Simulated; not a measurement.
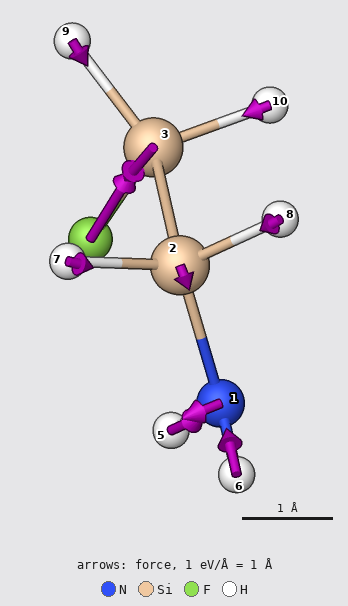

Starting geometry of Si$_{2}$NH$_{6}$F with the computed forces as purple arrows. Style: ball-and-stick. Shown from a free direction.

The start comes from PBE-D4/def2-SVP.

Level of theory: RKS PBE0-D4/def2-TZVP. Settings: force threshold 0.005 eV/Å; at most 150 steps.

**Is this structure relaxed? If not, where do the atoms go?**

It isn't relaxed: the largest force vector, on the F atom, is 1.16 eV/Å. The final displacements have little in common with the starting forces (cosine between the two patterns 0.18). The atom that moves furthest after the best rigid fit is the F atom (0.37 Å). By element the largest moves are F 0.37 Å, H 0.28 Å, Si 0.11 Å, N 0.09 Å. Among the contacts that change: F–Si 1.656 → 1.612 Å, N–Si 1.750 → 1.722 Å, H–Si 1.517 → 1.496 Å, H–N 1.025 → 1.008 Å. Bond angles that change, for instance: N–Si–Si 101.7° → 107.7°, Si–Si–F 104.3° → 108.6°, Si–N–H 115.6° → 119.2°. After 14 accepted moves (15 points after the start) the energy has fallen by 0.073 eV. Largest force component: 1.1 eV/Å at the start, 0.0046 eV/Å at the end. The line search rejected the trial step at point 6 of the run, counted from 0. Cost: 70 s on 2 threads of Arm Neoverse V1, with other jobs on the host.
